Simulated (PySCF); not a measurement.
# C7H9N (SMILES CC/N=C/C=C1C=C1): what the fields show

Input file:

```
{"job": {"kind": "uv", "xc": "PBE0", "basis": "def2-SVPD", "nstates": 6, "ntriplets": 2}, "charge": 0, "multiplicity": 1}
C     -3.324468     0.074285     0.989013
C     -2.016054     0.739653     0.580588
N     -0.982030    -0.256078     0.487095
C      0.192943     0.074731     0.156168
C      1.243399    -0.904079     0.057247
C      2.481552    -0.583367    -0.285543
C      3.862553    -0.901542    -0.564435
C      3.498200     0.369437    -0.673503
H     -3.604106    -0.674670     0.253199
H     -4.119687     0.811944     1.066031
H     -3.203326    -0.419134     1.949253
H     -2.143708     1.250099    -0.384955
H     -1.742452     1.508017     1.318476
H      0.482915     1.114308    -0.072848
H      0.978426    -1.927463     0.276035
H      4.624207    -1.639684    -0.632465
H      3.764635     1.375574    -0.890570
```

Run with:

```sh
OMP_NUM_THREADS=1 python probes_run.py task.json out
```

Geometry: GFN2-xTB.

Level of theory: PBE0/def2-SVPD, SCF density, gas phase (PySCF 2.14.0).

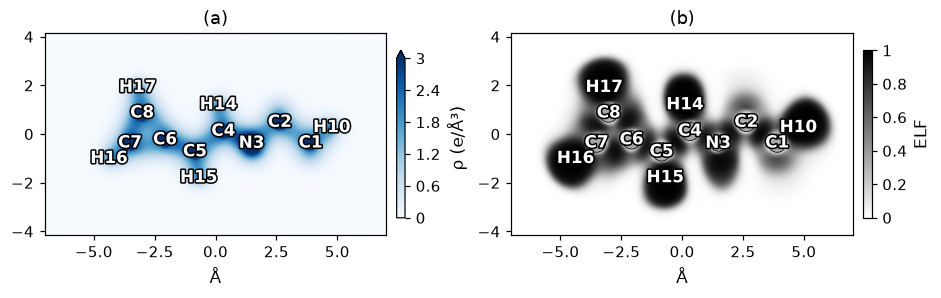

Figure 1. (a) total electron density; (b) electron localisation function on the plane of atoms N3, C4 and H14. Grey discs cover the atomic cores in the ELF map.

Question: What does the map show?

Answer: Atoms in the plane: C, N and H. C–N (1.26 Å): ρ at the midpoint is about 2.8 e/Å³; the ELF peaks at about 0.90 between the atoms: a short, multiple covalent bond. C–C (1.32 Å): ρ at the midpoint is about 2.3 e/Å³; the ELF peaks at about 0.90 between the atoms; a multiple bond. C–H (1.06 Å): ρ is about 2.1 e/Å³ halfway; the ELF climbs to about 1 towards the hydrogen, as it does in any bond to H (an ordinary covalent bond to hydrogen). C–N (1.44 Å): ρ at the midpoint is about 2 e/Å³; the ELF peaks at about 0.95 between the atoms: localised, covalent bonding. C–C (1.44 Å): the density is about 1.9 e/Å³ at the midpoint; the ELF peaks at about 0.95 between the atoms; a covalent bond. The ELF also peaks beside N3, away from the bonds: lone-pair regions.

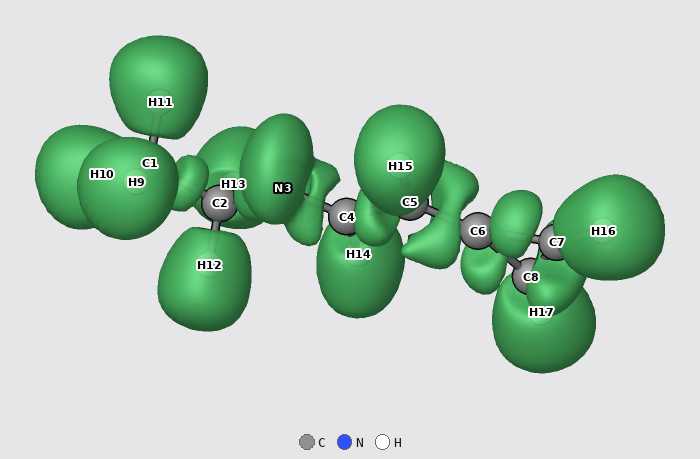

Figure 2. Isosurface of the ELF at 0.75 (green), seen at an oblique angle. Core shells and regions of very low density are left out.

Question: What do the ELF domains correspond to?

Answer: At this value the surface marks out six regions between bonded C–C atoms (shared pairs), nine regions around hydrogen nuclei and one region on N in which the atom's valence shell and bonds are merged.

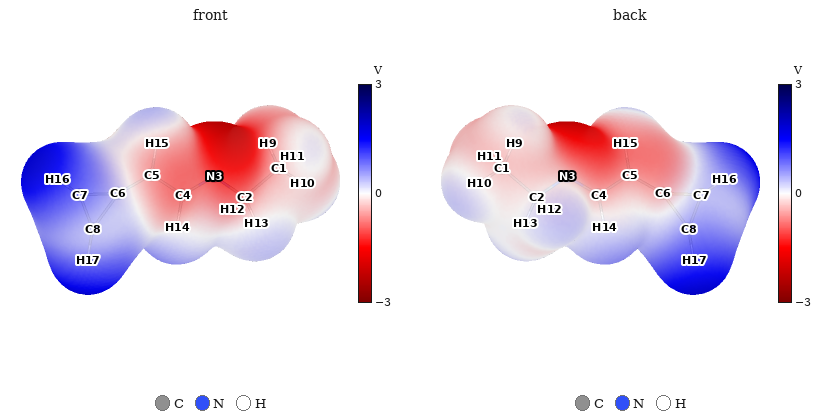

Figure 3. The electrostatic potential painted on the density surface at 0.002 e/bohr³, seen from the front and from behind; the colour scale runs from red (negative) to blue (positive).

Question: Describe the electrostatic potential map.

Answer: The most negative region (about −2.1 V, or −48 kcal/mol for a unit charge) lies over N3, the most positive (about +1.8 V, or +42 kcal/mol for a unit charge) over H16 and H17. N3 is a likely acceptor of a hydrogen bond.

Cost: the TDDFT PBE0/def2-SVPD run behind this (17 atoms in its input) needed 52 s on one thread of Intel Xeon Platinum 8488C, with a peak memory of 0.94 GiB. The host was shared, so the time is rough.
